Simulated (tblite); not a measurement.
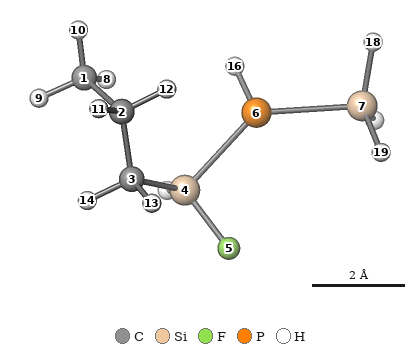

The input geometry (ball-and-stick view, seen at a tilt; atoms are numbered from 1 in the order of the input). Bond lengths as drawn: C–C 1.52 to 1.53 Å, C–H 1.09 to 1.10 Å, C–Si 1.90 Å, F–Si 1.60 Å, H–P 1.38 Å, H–Si 1.45 to 1.46 Å and P–Si 2.31 to 2.32 Å.

Run report: C₃H₁₂FPSi₂ (charge +1), frequency calculation

System: C₃H₁₂FPSi₂, charge +1, multiplicity 2.
Method: GFN2-xTB harmonic vibrations, gas phase (tblite 0.8.0).

It belongs to a series of runs on one base structure; here: electron removed.

## Input
```
{"job": {"kind": "ir", "xc": "GFN2-xTB", "basis": "xTB"}, "charge": 1, "multiplicity": 2}
C     -2.454884     0.618989     0.553425
C     -1.696121    -0.683131     0.743203
C     -1.196174    -1.266896    -0.580604
Si     0.191984    -0.245007    -1.370649
F      1.300340    -1.178393    -2.055364
P      1.403724     0.467745     0.476991
Si     3.647596     0.582008     1.027821
H     -1.830017     1.369582     0.069927
H     -3.333714     0.458225    -0.066505
H     -2.787422     1.011296     1.510596
H     -2.339161    -1.410461     1.239667
H     -0.831080    -0.506485     1.405685
H     -0.814154    -2.279231    -0.411704
H     -2.041507    -1.368248    -1.263322
H      0.024970     0.892160    -2.259863
H      0.904897     1.737858     0.708802
H      4.173866     1.520294     0.034180
H      3.602662     1.094802     2.394755
H      4.064392    -0.805854     0.865825
```

The first line tells a small driver script what to run in tblite; the rest is the geometry in Å.

Run on 1 CPU thread, shared host.

Command:
```bash
OMP_NUM_THREADS=1 python <driver script> task.json out
```

## Output
```
mode    cm-1     km/mol
  1      31.8      0.41
  2      39.0      0.77
  3      43.6      0.85
  4      61.9      6.23
  5      95.5     11.27
  6     102.8      2.51
  7     160.7     10.09
  8     191.0     11.65
  9     213.6      0.81
 10     250.7     21.40
 11     296.2      1.70
 12     318.1      7.10
 13     407.5    143.04
 14     411.7     17.33
 15     454.1     79.41
 16     479.7     18.80
 17     540.4    114.70
 18     617.4    104.14
 19     688.0    134.42
 20     691.7     57.93
 21     709.7    132.07
 22     714.6    137.51
 23     730.2    281.17
 24     756.7     37.37
 25     824.1     52.47
 26     856.9    152.12
 27     935.0      0.22
 28    1004.2     41.71
 29    1056.7      7.98
 30    1111.2      9.11
 31    1168.1     20.91
 32    1224.8      7.86
 33    1265.8     22.56
 34    1328.2      4.23
 35    1414.8     15.43
 36    1423.5     10.90
 37    1458.6      2.56
 38    1483.2      3.70
 39    1488.5     17.26
 40    2261.3     84.52
 41    2301.8    102.04
 42    2321.4     98.07
 43    2329.8    114.70
 44    2364.7     92.28
 45    2815.2    259.05
 46    2943.9      9.98
 47    2987.2      1.60
 48    2999.0     14.26
 49    3010.8     37.38
 50    3043.4      5.97
 51    3058.3      5.95
```

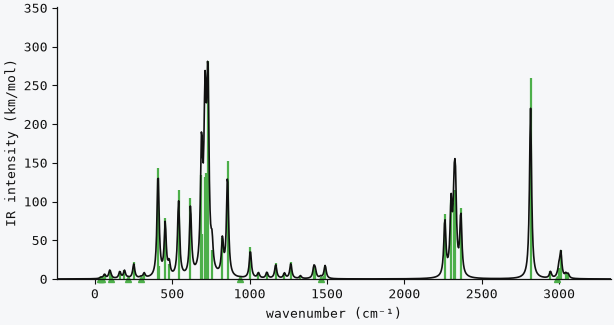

Harmonic infrared spectrum, unscaled: sticks (degenerate modes added up, dark ones marked on the axis) with a Lorentzian envelope of 16 cm⁻¹ full width, scaled to the tallest stick. 51 modes from 32 to 3058 cm⁻¹, none imaginary. The strongest line is at 730 cm⁻¹ (281 km/mol).

## Key numbers

| quantity | value |
| --- | --- |
| outcome | converged |
| total energy | −622.3195 eV |
| zero-point energy | 85.0410 kcal/mol |
| wall time | 0.79 s |
| peak memory | 0.18 GiB |

Hardware: one thread of Arm Neoverse V2. The machine was shared with other jobs.
